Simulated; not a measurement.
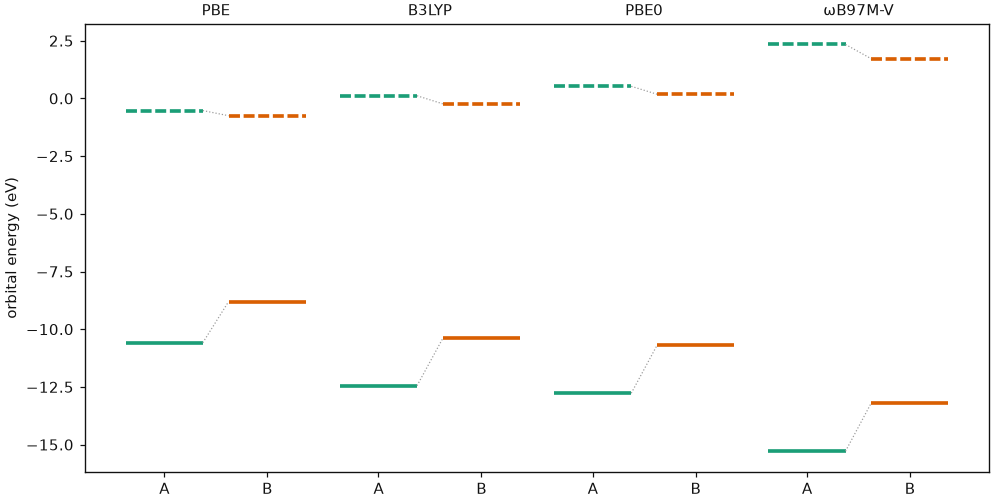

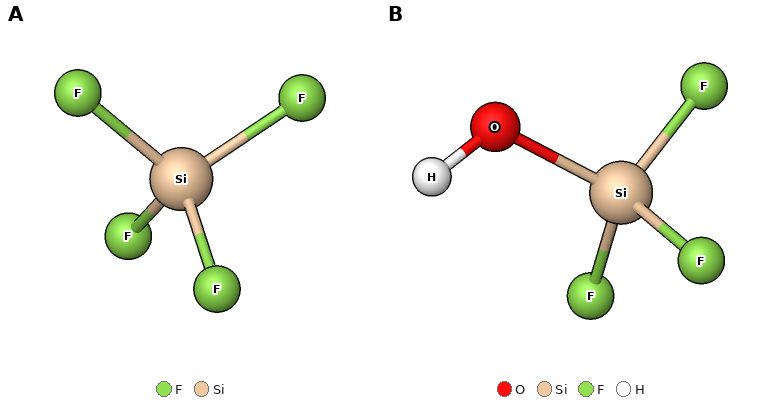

One change: A, SiF₄ (SMILES F[Si](F)(F)F), becomes B, SiHOF₃ (SMILES O[Si](F)(F)F). F on Si is replaced by OH. HOMO (solid) and LUMO (dashed) computed in def2-TZVPP at PBE0-D4/def2-TZVP geometries, both minima by their frequencies, gas phase. Empty levels above zero depend strongly on the basis.

Question: What does the change do to HOMO and LUMO?

Answer: PBE: the HOMO rises by 1.78 eV, the LUMO falls by 0.22 eV, and the separation goes from 10.06 to 8.06 eV. B3LYP: the HOMO rises by 2.05 eV, the LUMO falls by 0.35 eV, and the separation goes from 12.56 to 10.17 eV. PBE0: the HOMO rises by 2.07 eV, the LUMO falls by 0.34 eV, and the separation goes from 13.30 to 10.88 eV. ωB97M-V: the HOMO rises by 2.09 eV, the LUMO falls by 0.62 eV, and the separation goes from 17.62 to 14.92 eV.

Question: Do the functionals agree on the effect?

Answer: They agree on the direction for both levels; the HOMO shift lies between 1.78 and 2.09 eV and the LUMO shift between −0.62 and −0.22 eV, while the separations themselves differ by up to 7.6 eV between functionals.
